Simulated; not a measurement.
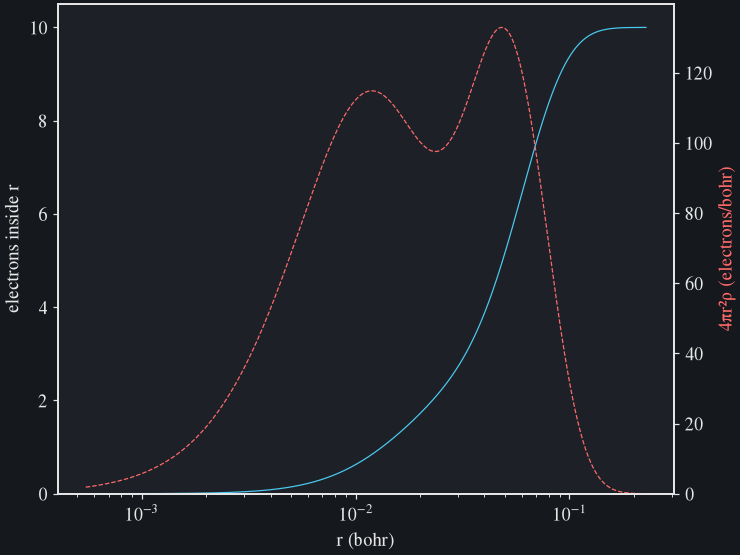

System: the U⁸²⁺ ion, configuration [Ne]. Theory: non-relativistic Kohn-Sham, exchange-only B88, spin-polarised, spherical densities, point nucleus (computed with the in-house radial solver).

The plot shows the number of electrons inside radius r (solid) and the radial density 4πr²ρ (dashed).

Q: Describe it and give its main numbers.

Answer: The count levels off at 10 electrons. Half of them lie within 0.0487 bohr, 90 % within 0.0905 bohr and 99 % within 0.133 bohr. The radial density has a minimum at 0.0237 bohr, where the count stands at 2.1; this parts the shells that the density resolves.

Time and hardware: the run behind this took 0.12 s of wall time on one thread (processor not recorded).
